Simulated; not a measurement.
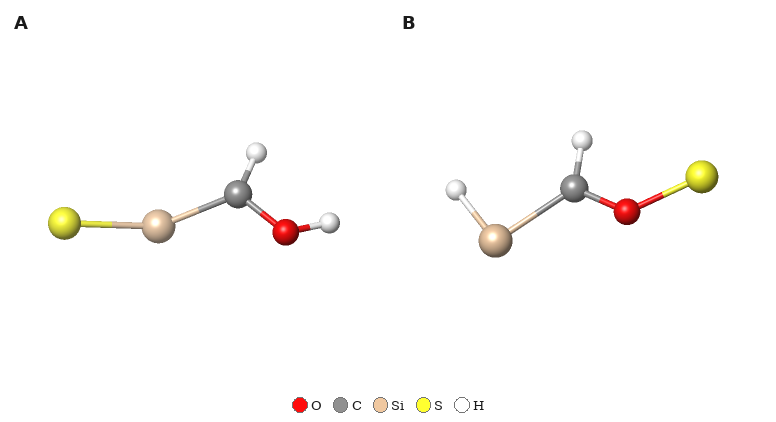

2 stationary structures of one formula. Geometries: PBE0-D4/def2-TZVP. Electronic energies: ωB97M-V/def2-TZVPP, without zero-point energy. No frequency run is at hand to confirm each as a minimum.

> Rank them by energy, lowest first.

A is lowest (C1); B lies 2.624 eV above it (Cs).

Cost: two timed runs behind this (wB97M-V/def2-TZVPP; inputs of 6 atoms) took 9 s of wall time each, on 2 threads of Arm Neoverse V2. The hosts were shared, so the times are rough. The program was a development build.
